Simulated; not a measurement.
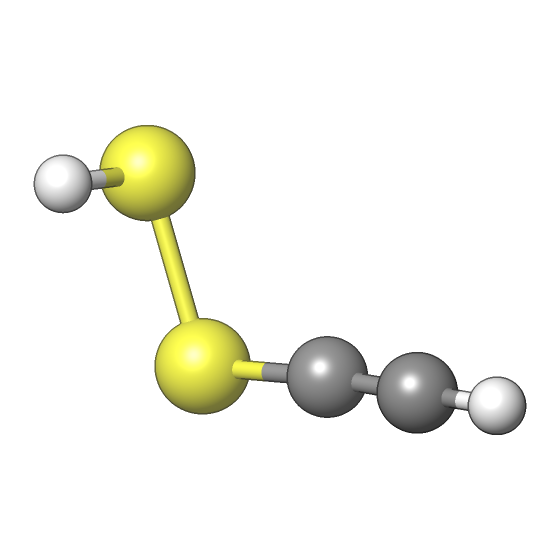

Rendered structure (ball-and-stick style). Colours: carbon grey, sulfur yellow, hydrogen white.

**What is the molecular formula?**

C2H2S2, 6 atoms: 2 carbon, 2 hydrogen and 2 sulfur.

**How many atoms are distinct by symmetry?**

6: 1 C, 1 C, 1 S, 1 S, 1 H, 1 H.

**Give the symmetry (Schoenflies symbol).**

C1.

**How many bonds of each kind are drawn?**

1 C–C, 1 C–S, 1 C–H, 1 S–S, 1 S–H. Sticks follow a distance rule.

More results for the same structure follow; atom numbers are the same in all pictures, views and colours differ. The computed structure is the end point of a PBE0-D4/def2-TZVP optimisation. No frequency run is at hand to confirm it as a minimum.

Electronic properties

No frequency run is at hand to confirm it as a minimum. Method: RKS PBE0-D4/def2-TZVPP.

Computed properties:

- HOMO energy (Kohn–Sham orbital): −7.03 eV
- LUMO energy (Kohn–Sham orbital): −1.58 eV
- HOMO–LUMO gap: 5.45 eV

Dipole moment

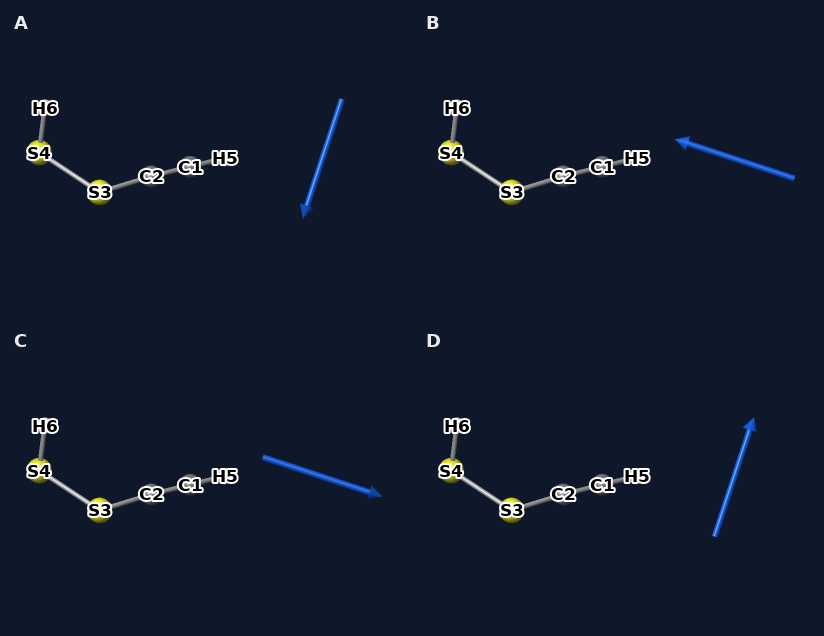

The same molecule four times, each with an arrow. No frequency run is at hand to confirm it as a minimum. Level of theory: RKS PBE0-D4/def2-TZVP.

**Which arrow points along the dipole moment, from the negative to the positive end?**

D. The dipole moment is 1.13 D; it points from the side of S3 to the side of H5 (the outermost atoms at the two ends).

Charges

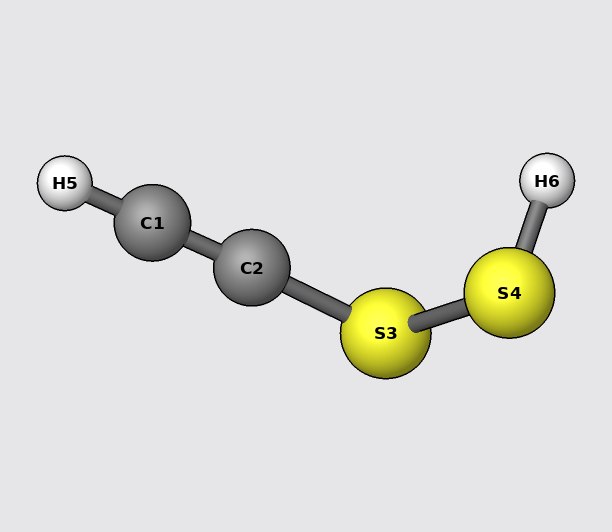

The questions are on Mulliken charges. No frequency run is at hand to confirm it as a minimum. Method: RKS PBE0-D4/def2-TZVP.

**Which atom carries the highest charge (most positive or least negative)?**

H5 (0.19 e).

**And the lowest?**

S4 (−0.16 e).

List the Mulliken charges.

| atom | value (e) |
| --- | --- |
| C1 | −0.14 |
| C2 | −0.08 |
| S3 | 0.02 |
| S4 | −0.16 |
| H5 | 0.19 |
| H6 | 0.17 |

Mulliken values depend strongly on the basis set and can even reverse the polarity of a bond.

Wall times with 6 atoms in the input: PBE0-D4/def2-TZVPP, 2.8 s; PBE0-D4/def2-TZVP, 22 s. They ran on 2 threads of Arm Neoverse V1. Launch command: `dft run in.yaml --threads 2 --pin off --events-out ev --progress --plain --max-ram 4352MiB`. The times give a sense of scale, and aren't a controlled comparison. The hosts were shared, so the times are rough. The program was a development build.
